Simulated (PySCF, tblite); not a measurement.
# C₄H₆: changes of charge

What do calculations give for the changes of charge of C₄H₆ (`C1=CCC1`)?

Programs: tblite 0.8.0 and PySCF 2.14.0, with routines of our own; each step states its level. All values are computed. Atoms count from 0.

## 1. The system as given

10 atoms, charge 0, multiplicity 1; geometry from: start built from the parent or by distance geometry.

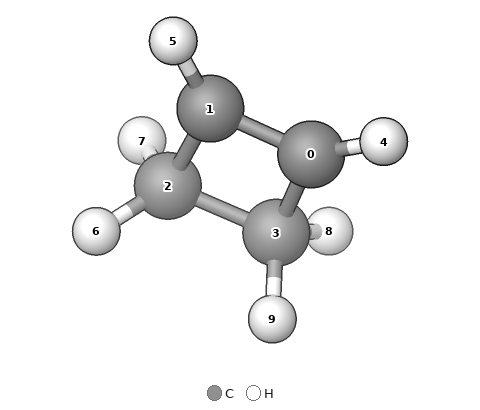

The starting geometry (carbon grey, hydrogen white).

## 2. Geometry optimisation with GFN2-xTB

What the job is given:

```
{"job": {"kind": "relax", "xc": "GFN2-xTB", "basis": "xTB"}, "charge": 0, "multiplicity": 1}
C      1.115600     0.287400    -0.089400
C      0.005400     1.059700    -0.213300
C     -0.946300    -0.048400     0.020300
C      0.237800    -0.876900     0.116000
H      2.155600     0.430000    -0.119300
H     -0.127800     2.130600    -0.380700
H     -1.586600     0.141000     0.899700
H     -1.606700    -0.161600    -0.854500
H      0.413100    -1.695400    -0.624200
H      0.357600    -1.257000     1.200300
```

Launch:

```sh
$ OMP_NUM_THREADS=1 python redox_run.py task.json out
```

This one command runs all jobs of the session in turn.

Standard output:

```text
step      E/eV     max force
  0    -314.05625    5.219
  1    -314.40033    1.429
  2    -314.43758    0.872
  3    -314.46204    0.493
  4    -314.48358    0.400
  5    -314.49829    0.293
  6    -314.50144    0.183
  7    -314.50374    0.109
  8    -314.50486    0.089
  9    -314.50579    0.093
 10    -314.50653    0.080
 11    -314.50723    0.067
 12    -314.50768    0.052
 13    -314.50788    0.025
 14    -314.50795    0.018
 15    -314.50799    0.019
 16    -314.50804    0.023
 17    -314.50810    0.023
 18    -314.50814    0.020
 19    -314.50817    0.016
 20    -314.50820    0.016
 21    -314.50822    0.016
 22    -314.50824    0.015
 23    -314.50826    0.011
 24    -314.50828    0.013
 25    -314.50829    0.015
 26    -314.50831    0.013
 27    -314.50833    0.012
 28    -314.50834    0.013
 29    -314.50836    0.013
 30    -314.50837    0.009
```

The steps of the relaxation:

| step | energy from step 0 (eV) | largest force (eV/Å) |
| --- | --- | --- |
| 0 | 0.0000 | 5.2189 |
| 1 | -0.3441 | 1.4289 |
| 2 | -0.3813 | 0.8724 |
| 3 | -0.4058 | 0.4933 |
| 4 | -0.4273 | 0.4003 |
| 5 | -0.4420 | 0.2931 |
| 6 | -0.4452 | 0.1832 |
| 7 | -0.4475 | 0.1089 |
| 8 | -0.4486 | 0.0888 |
| 9 | -0.4495 | 0.0931 |
| 10 | -0.4503 | 0.0802 |
| 11 | -0.4510 | 0.0670 |
| 12 | -0.4514 | 0.0522 |
| 13 | -0.4516 | 0.0255 |
| 14 | -0.4517 | 0.0179 |
| 15 | -0.4517 | 0.0186 |
| 16 | -0.4518 | 0.0232 |
| 17 | -0.4519 | 0.0227 |
| 18 | -0.4519 | 0.0200 |
| 19 | -0.4519 | 0.0161 |
| 20 | -0.4520 | 0.0158 |
| 21 | -0.4520 | 0.0160 |
| 22 | -0.4520 | 0.0153 |
| 23 | -0.4520 | 0.0112 |
| 24 | -0.4520 | 0.0132 |
| 25 | -0.4520 | 0.0147 |
| 26 | -0.4521 | 0.0135 |
| 27 | -0.4521 | 0.0117 |
| 28 | -0.4521 | 0.0126 |
| 29 | -0.4521 | 0.0132 |
| 30 | -0.4521 | 0.0091 |

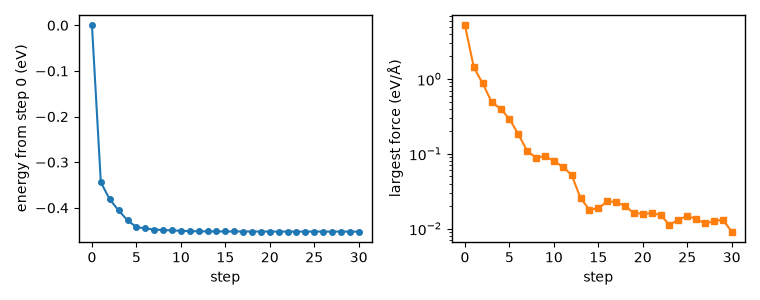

Energy and largest force along the relaxation.

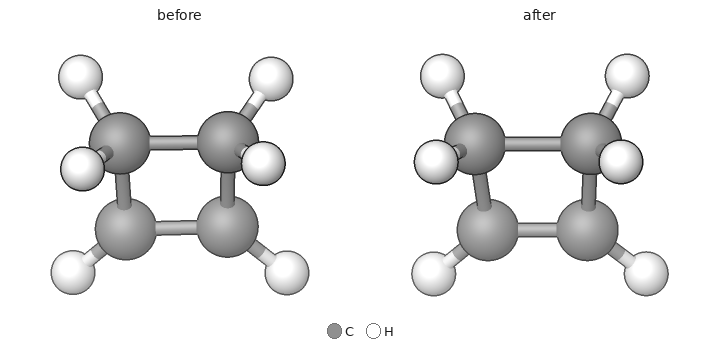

The geometry before (left) and after (right).

Distances of close pairs at the start and the end, largest changes first:

| bond | before (Å) | after (Å) | change (Å) |
| --- | --- | --- | --- |
| C2–C3 | 1.448 | 1.551 | +0.103 |
| C3–H9 | 1.155 | 1.089 | -0.066 |
| C0–C3 | 1.473 | 1.503 | +0.031 |
| C0–C1 | 1.358 | 1.329 | -0.029 |
| C3–H8 | 1.117 | 1.089 | -0.028 |
| C0–H4 | 1.050 | 1.075 | +0.025 |
| C1–C2 | 1.479 | 1.503 | +0.024 |
| C1–H5 | 1.092 | 1.075 | -0.017 |

The next job starts from the end point, and lists it.

## 3. Harmonic vibrations with GFN2-xTB

What the job is given:

```
{"job": {"kind": "ir", "xc": "GFN2-xTB", "basis": "xTB"}, "charge": 0, "multiplicity": 1}
C      1.088274     0.319816    -0.077734
C      0.033032     1.115096    -0.217304
C     -0.966035     0.013643     0.004182
C      0.265716    -0.914328     0.167780
H      2.152556     0.464727    -0.118966
H     -0.100790     2.162878    -0.416960
H     -1.583725     0.116474     0.895243
H     -1.602797    -0.216364    -0.848947
H      0.356157    -1.693154    -0.588041
H      0.375379    -1.359480     1.155691
```

Standard output:

```text
mode    cm-1     km/mol
  1     318.9      0.00
  2     696.3     24.58
  3     819.9      0.01
  4     864.9      3.29
  5     868.1      3.55
  6     964.2      6.05
  7     986.0      0.00
  8    1004.7      0.00
  9    1032.5      0.01
 10    1063.7      1.14
 11    1128.2      0.00
 12    1171.1      3.74
 13    1198.4      3.82
 14    1208.9      2.05
 15    1267.6      0.80
 16    1451.3      0.01
 17    1466.1      1.54
 18    1661.6      2.58
 19    2977.2      0.01
 20    2996.5     79.47
 21    3000.3     49.84
 22    3002.2     45.67
 23    3110.4     40.95
 24    3129.7     70.84
ZPE 223.634  H(298)-E 236.139  G(298)-E 158.139 kJ/mol  S 261.61 J/(mol K)
```

The strongest bands and the atoms that carry them (share of the mass-weighted mode):

| cm⁻¹ | km/mol | atoms |
| --- | --- | --- |
| 696 | 24.6 | H4 21 %, H5 21 %, H8 13 %, H9 13 % |
| 964 | 6.0 | H5 20 %, H4 20 %, C2 13 %, C3 13 % |
| 1198 | 3.8 | H5 14 %, H4 14 %, H9 11 %, H8 11 % |
| 2996 | 79.5 | H9 26 %, H7 25 %, H8 20 %, H6 20 % |
| 3000 | 49.8 | H6 32 %, H7 26 %, H8 21 %, H9 16 % |
| 3002 | 45.7 | H8 30 %, H9 28 %, H6 19 %, H7 19 % |
| 3110 | 41.0 | H5 49 %, H4 44 % |
| 3130 | 70.8 | H4 48 %, H5 43 % |

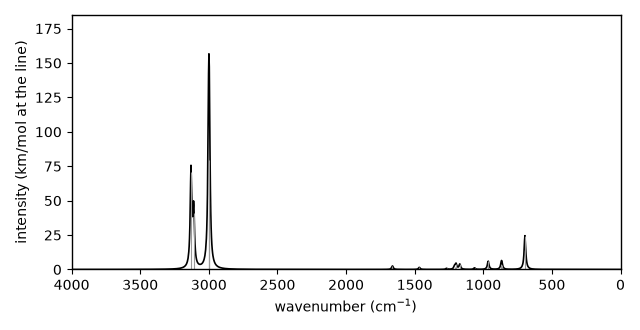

The infrared spectrum from these modes, unscaled. Lines are broadened to a width of 14 cm⁻¹ (Lorentzian).

## 4. Relaxing the molecule at PBE0-D3(BJ)/ma-def2-SVP

The job, as its differences from that of step 3:

```diff
@@ -1,2 +1,2 @@
-{"job": {"kind": "ir", "xc": "GFN2-xTB", "basis": "xTB"}, "charge": 0, "multiplicity": 1}
+{"job": {"xc": "PBE0", "basis": "ma-def2-SVP", "d3": "d3bj", "grid": 1, "kind": "geom"}, "charge": 0, "multiplicity": 1}
 C      1.088274     0.319816    -0.077734
```

Standard output:

```text
step   0  E = -155.67710968  max force = 0.013784
step   1  E = -155.67850796  max force = 0.002612
step   2  E = -155.67852189  max force = 0.000102
optimisation converged
```

It took 9 s on 1 thread of AMD EPYC 7R43, shared host.

The steps of the relaxation:

| step | energy from step 0 (eV) | largest force component (eV/Å) |
| --- | --- | --- |
| 0 | 0.0000 | 0.7088 |
| 1 | -0.0380 | 0.1343 |
| 2 | -0.0384 | 0.0052 |

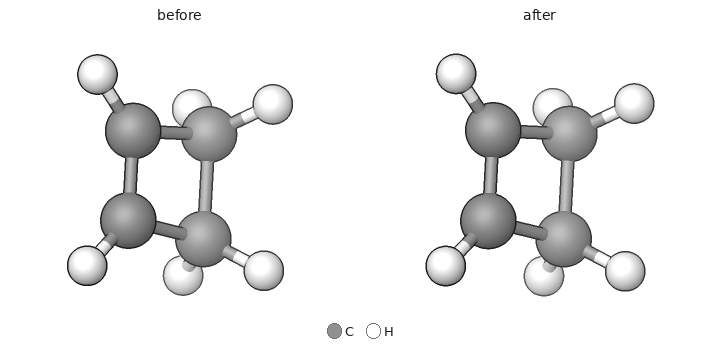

The geometry before (left) and after (right).

Close pairs (by a distance rule), those that changed most:

| bond | before (Å) | after (Å) | change (Å) |
| --- | --- | --- | --- |
| C0–H4 | 1.075 | 1.094 | +0.019 |
| C1–H5 | 1.075 | 1.094 | +0.019 |
| C0–C1 | 1.329 | 1.343 | +0.014 |
| C3–H8 | 1.089 | 1.103 | +0.014 |
| C2–H6 | 1.089 | 1.103 | +0.014 |
| C3–H9 | 1.089 | 1.103 | +0.014 |
| C2–H7 | 1.089 | 1.103 | +0.014 |
| C2–C3 | 1.551 | 1.559 | +0.008 |

The end geometry stands in the next job.

| at the end point | value |
| --- | --- |
| point group (found at 0.08 Å tolerance) | C2v |
| rotational constants (GHz, main isotopes) | 12.973, 12.319, 6.872 |
| dipole moment (D) | 0.22 |

## 5. Harmonic vibrations (C4H6): PBE0-D3(BJ)/ma-def2-SVP

What the job is given:

```
{"job": {"xc": "PBE0", "basis": "ma-def2-SVP", "d3": "d3bj", "grid": 2, "kind": "hessian"}, "charge": 0, "multiplicity": 1}
C      1.097457     0.317494    -0.077335
C      0.031915     1.122517    -0.220602
C     -0.970346     0.015789     0.003542
C      0.266393    -0.918621     0.169278
H      2.177973     0.483519    -0.121339
H     -0.082392     2.191201    -0.425101
H     -1.602167     0.114168     0.902115
H     -1.622052    -0.223567    -0.853367
H      0.351963    -1.714534    -0.589396
H      0.371744    -1.378172     1.166299
```

Standard output:

```text
coarse grid: 8064 points
cycle   1  E = -155.6303102283  dE =  4.128e-01  |g| = 2.805e-01  |ddm| = 4.588e+00
cycle   2  E = -155.6246581770  dE =  5.652e-03  |g| = 3.266e-01  |ddm| = 1.053e+00
cycle   3  E = -155.6536195162  dE = -2.896e-02  |g| = 1.767e-02  |ddm| = 6.585e-01
cycle   4  E = -155.6536861899  dE = -6.667e-05  |g| = 5.064e-03  |ddm| = 5.003e-02
cycle   5  E = -155.6536912644  dE = -5.074e-06  |g| = 2.299e-03  |ddm| = 1.548e-02
final grid: 77064 points
cycle   6  E = -155.6785283051  dE = -1.273e-05  |g| = 6.969e-03  |ddm| = 5.651e-02
cycle   7  E = -155.6785224539  dE =  5.851e-06  |g| = 8.521e-03  |ddm| = 2.063e-02
cycle   8  E = -155.6785413899  dE = -1.894e-05  |g| = 1.819e-04  |ddm| = 1.310e-02
cycle   9  E = -155.6785413978  dE = -7.895e-09  |g| = 2.252e-05  |ddm| = 5.253e-04
cycle  10  E = -155.6785413978  dE =  1.870e-11  |g| = 2.479e-05  |ddm| = 8.381e-05
cycle  11  E = -155.6785413979  dE = -1.608e-10  |g| = 3.251e-06  |ddm| = 3.218e-05
cycle  12  E = -155.6785413979  dE = -3.581e-12  |g| = 8.015e-07  |ddm| = 6.529e-06
converged SCF energy = -155.6785413979

mode    cm-1
  1     319.0
  2     645.4
  3     859.4
  4     865.6
  5     920.2
  6     926.6
  7     942.0
  8    1007.8
  9    1034.6
 10    1092.8
 11    1151.8
 12    1160.8
 13    1223.3
 14    1229.1
 15    1333.1
 16    1434.3
 17    1462.2
 18    1665.2
 19    3062.0
 20    3067.0
 21    3118.4
 22    3128.0
 23    3198.8
 24    3230.3
ZPE 227.755  H(298)-E 240.273  G(298)-E 162.191 kJ/mol  S 261.89 J/(mol K)
```

It took 1.9 min on 1 thread of AMD EPYC 7R43, shared host; peak memory 1.5 GiB.

Zero-point energy 227.75 kJ/mol (xTB gave 223.63).

## 6. Single point (C₄H₆): wB97X-D3(BJ)/ma-def2-TZVP

Geometry: PBE0-D3(BJ)/ma-def2-SVP.

The job, as its differences from that of step 5:

```diff
@@ -1,2 +1,2 @@
-{"job": {"xc": "PBE0", "basis": "ma-def2-SVP", "d3": "d3bj", "grid": 2, "kind": "hessian"}, "charge": 0, "multiplicity": 1}
+{"job": {"kind": "sp", "xc": "wB97X", "basis": "ma-def2-TZVP", "d3": "d3bj", "grid": 2}, "charge": 0, "multiplicity": 1}
 C      1.097457     0.317494    -0.077335
```

Standard output:

```text
coarse grid: 8064 points
cycle   1  E = -156.1115965549  dE =  6.529e-01  |g| = 1.986e-01  |ddm| = 2.466e+00
cycle   2  E = -156.1221036147  dE = -1.051e-02  |g| = 9.355e-02  |ddm| = 3.034e-01
cycle   3  E = -156.1241236289  dE = -2.020e-03  |g| = 3.360e-02  |ddm| = 1.214e-01
cycle   4  E = -156.1244424691  dE = -3.188e-04  |g| = 3.108e-03  |ddm| = 4.076e-02
cycle   5  E = -156.1244473356  dE = -4.867e-06  |g| = 1.365e-03  |ddm| = 1.063e-02
final grid: 77064 points
cycle   6  E = -156.1120155210  dE = -3.217e-05  |g| = 2.621e-03  |ddm| = 5.725e-02
cycle   7  E = -156.1120164511  dE = -9.300e-07  |g| = 1.891e-03  |ddm| = 5.577e-03
cycle   8  E = -156.1120172692  dE = -8.181e-07  |g| = 1.789e-04  |ddm| = 1.591e-03
cycle   9  E = -156.1120172813  dE = -1.208e-08  |g| = 2.591e-05  |ddm| = 4.237e-04
cycle  10  E = -156.1120172817  dE = -3.766e-10  |g| = 7.616e-06  |ddm| = 9.253e-05
converged SCF energy = -156.1120172817
```

Wall time 6.9 s (1 thread of AMD EPYC 7R43, shared host).

## 7. Single point (C4H6+ (doublet)): wB97X-D3(BJ)/ma-def2-TZVP

Geometry: PBE0-D3(BJ)/ma-def2-SVP, that of another charge or spin state.

The job, as its differences from that of step 6:

```diff
@@ -1,2 +1,2 @@
-{"job": {"kind": "sp", "xc": "wB97X", "basis": "ma-def2-TZVP", "d3": "d3bj", "grid": 2}, "charge": 0, "multiplicity": 1}
+{"job": {"kind": "sp", "xc": "wB97X", "basis": "ma-def2-TZVP", "d3": "d3bj", "grid": 2}, "charge": 1, "multiplicity": 2}
 C      1.097457     0.317494    -0.077335
```

Standard output:

```text
final grid: 77064 points
cycle   1  E = -155.7437309019  dE = -2.751e-02  |g| = 2.028e-01  |ddm| = 4.623e-01
cycle   2  E = -155.7535923767  dE = -9.861e-03  |g| = 1.457e-01  |ddm| = 2.907e-01
cycle   3  E = -155.7638773107  dE = -1.028e-02  |g| = 6.083e-03  |ddm| = 1.230e-01
cycle   4  E = -155.7639417887  dE = -6.448e-05  |g| = 3.896e-03  |ddm| = 1.551e-02
cycle   5  E = -155.7639616280  dE = -1.984e-05  |g| = 1.339e-03  |ddm| = 7.195e-03
cycle   6  E = -155.7639664062  dE = -4.778e-06  |g| = 4.187e-04  |ddm| = 3.211e-03
cycle   7  E = -155.7639668724  dE = -4.662e-07  |g| = 8.333e-05  |ddm| = 1.272e-03
cycle   8  E = -155.7639668879  dE = -1.555e-08  |g| = 2.292e-05  |ddm| = 2.837e-04
cycle   9  E = -155.7639668891  dE = -1.128e-09  |g| = 5.919e-06  |ddm| = 8.531e-05
converged SCF energy = -155.7639668891
```

Run time: 13 s. Hardware: 1 thread of AMD EPYC 7R43, shared host; peak memory 0.66 GiB.

## 8. Geometry optimisation with GFN2-xTB

This step treats C₄H₆+ (doublet), labelled `[CH]1[CH+]CC1` (the label fixes atoms and charge, not where charge and spin sit).

What the job is given:

```
{"job": {"kind": "relax", "xc": "GFN2-xTB", "basis": "xTB"}, "charge": 1, "multiplicity": 2}
C      1.113700     0.311400    -0.082600
C      0.021200     1.131200    -0.243600
C     -0.952900     0.008200     0.006700
C      0.263900    -0.904000     0.148700
H      2.174700     0.479700    -0.110000
H     -0.093400     2.189500    -0.433900
H     -1.601700     0.120000     0.891100
H     -1.610600    -0.214600    -0.848300
H      0.361000    -1.721400    -0.590600
H      0.362400    -1.380900     1.171600
```

Standard output:

```text
step      E/eV     max force
  0    -300.27270    1.784
  1    -300.36478    0.539
  2    -300.37607    0.302
  3    -300.38407    0.257
  4    -300.39346    0.224
  5    -300.39638    0.178
  6    -300.40184    0.155
  7    -300.40332    0.082
  8    -300.40370    0.036
  9    -300.40379    0.030
 10    -300.40388    0.026
 11    -300.40393    0.024
 12    -300.40397    0.014
 13    -300.40398    0.012
 14    -300.40399    0.008
 15    -300.39662    0.652
 16    -300.41251    0.260
 17    -300.41695    0.138
 18    -300.41849    0.122
 19    -300.41952    0.079
 20    -300.42009    0.065
 21    -300.42063    0.055
 22    -300.42101    0.050
 23    -300.42124    0.037
 24    -300.42141    0.042
 25    -300.42164    0.054
 26    -300.42200    0.067
 27    -300.42254    0.070
 28    -300.42313    0.059
 29    -300.42360    0.053
 30    -300.42394    0.062
 31    -300.42435    0.069
 32    -300.42503    0.068
 33    -300.42581    0.082
 34    -300.42632    0.055
 35    -300.42653    0.030
 36    -300.42663    0.033
 37    -300.42676    0.034
 38    -300.42692    0.040
 39    -300.42705    0.028
 40    -300.42712    0.020
 41    -300.42715    0.014
 42    -300.42718    0.018
 43    -300.42721    0.014
 44    -300.42722    0.009
```

Relaxation path: (not every step is listed)

| step | energy from step 0 (eV) | largest force (eV/Å) |
| --- | --- | --- |
| 0 | 0.0000 | 1.7842 |
| 1 | -0.0921 | 0.5388 |
| 2 | -0.1034 | 0.3016 |
| 3 | -0.1114 | 0.2574 |
| 4 | -0.1208 | 0.2239 |
| 5 | -0.1237 | 0.1780 |
| 6 | -0.1291 | 0.1546 |
| 7 | -0.1306 | 0.0817 |
| 8 | -0.1310 | 0.0357 |
| 11 | -0.1312 | 0.0242 |
| 14 | -0.1313 | 0.0083 |
| 17 | -0.1442 | 0.1382 |
| 20 | -0.1474 | 0.0645 |
| 23 | -0.1485 | 0.0371 |
| 26 | -0.1493 | 0.0669 |
| 29 | -0.1509 | 0.0534 |
| 32 | -0.1523 | 0.0680 |
| 35 | -0.1538 | 0.0304 |
| 38 | -0.1542 | 0.0399 |
| 39 | -0.1544 | 0.0282 |
| 40 | -0.1544 | 0.0199 |
| 41 | -0.1544 | 0.0145 |
| 42 | -0.1545 | 0.0182 |
| 43 | -0.1545 | 0.0144 |
| 44 | -0.1545 | 0.0094 |

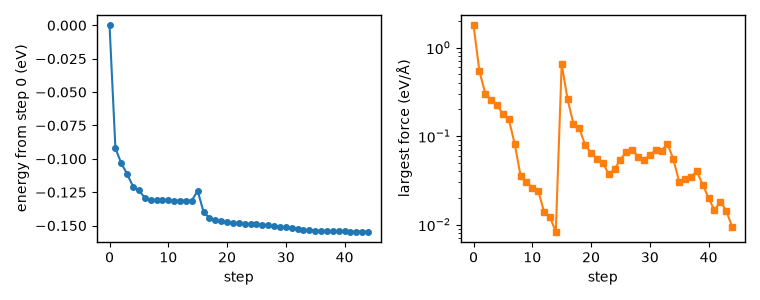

Energy and largest force along the relaxation.

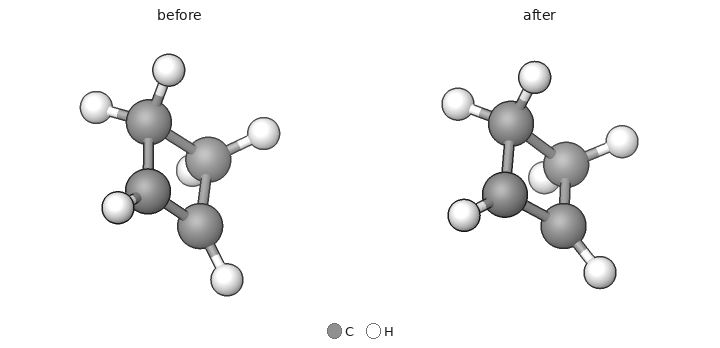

Before and after, at one scale.

Close pairs (by a distance rule), those that changed most:

| bond | before (Å) | after (Å) | change (Å) |
| --- | --- | --- | --- |
| C3–H9 | 1.133 | 1.091 | -0.042 |
| C1–C2 | 1.508 | 1.478 | -0.030 |
| C2–C3 | 1.527 | 1.553 | +0.025 |
| C0–C3 | 1.501 | 1.478 | -0.023 |
| C2–H7 | 1.101 | 1.091 | -0.010 |
| C3–H8 | 1.106 | 1.098 | -0.009 |
| C2–H6 | 1.103 | 1.098 | -0.005 |
| C0–C1 | 1.375 | 1.380 | +0.004 |

The end geometry stands in the next job.

## 9. Infrared spectrum with GFN2-xTB

What the job is given:

```
{"job": {"kind": "ir", "xc": "GFN2-xTB", "basis": "xTB"}, "charge": 1, "multiplicity": 2}
C      1.095968     0.277861    -0.149502
C      0.009457     1.128231    -0.150171
C     -0.956999     0.014176    -0.055334
C      0.272773    -0.894289     0.214540
H      2.128853     0.369061    -0.446780
H     -0.114731     2.197807    -0.086679
H     -1.703186     0.148896     0.738220
H     -1.508432    -0.214528    -0.968963
H      0.442652    -1.765558    -0.430903
H      0.372307    -1.242628     1.243983
```

Standard output:

```text
mode    cm-1     km/mol
  1     255.3      4.45
  2     405.7     30.68
  3     636.0     17.79
  4     677.1     81.97
  5     859.8      7.71
  6     881.6     88.95
  7     883.5      1.69
  8     943.0      1.24
  9     972.4     24.73
 10     987.9     20.01
 11    1055.7     17.13
 12    1120.9     59.22
 13    1129.1     18.78
 14    1168.1      0.01
 15    1203.7     17.12
 16    1310.7    137.36
 17    1329.2     16.89
 18    1401.8     61.35
 19    2896.3     25.21
 20    2898.4     86.64
 21    2978.8     60.16
 22    2982.0     22.48
 23    3074.9     37.31
 24    3093.9     35.15
ZPE 210.218  H(298)-E 224.042  G(298)-E 142.259 kJ/mol  S 274.30 J/(mol K)
```

The strongest bands and the atoms that carry them (share of the mass-weighted mode):

| cm⁻¹ | km/mol | atoms |
| --- | --- | --- |
| 677 | 82.0 | H6 21 %, H8 21 %, H7 19 %, H9 19 % |
| 882 | 89.0 | H8 26 %, H6 26 %, H5 10 % |
| 1121 | 59.2 | H8 17 %, H6 16 %, C3 16 %, C2 16 % |
| 1311 | 137.4 | H7 22 %, H9 22 %, H6 21 %, H8 21 % |
| 1402 | 61.4 | C1 30 %, C0 30 % |
| 2898 | 86.6 | H8 58 %, H6 35 % |
| 2979 | 60.2 | H7 53 %, H9 39 % |
| 3075 | 37.3 | H4 48 %, H5 45 % |

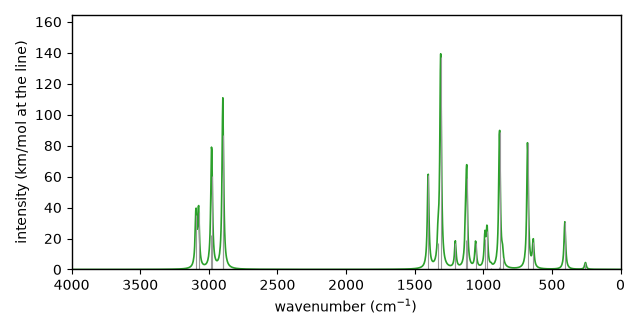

The infrared spectrum from these modes, unscaled. Lines are broadened to a width of 14 cm⁻¹ (Lorentzian).

[end of part 1 of 2]
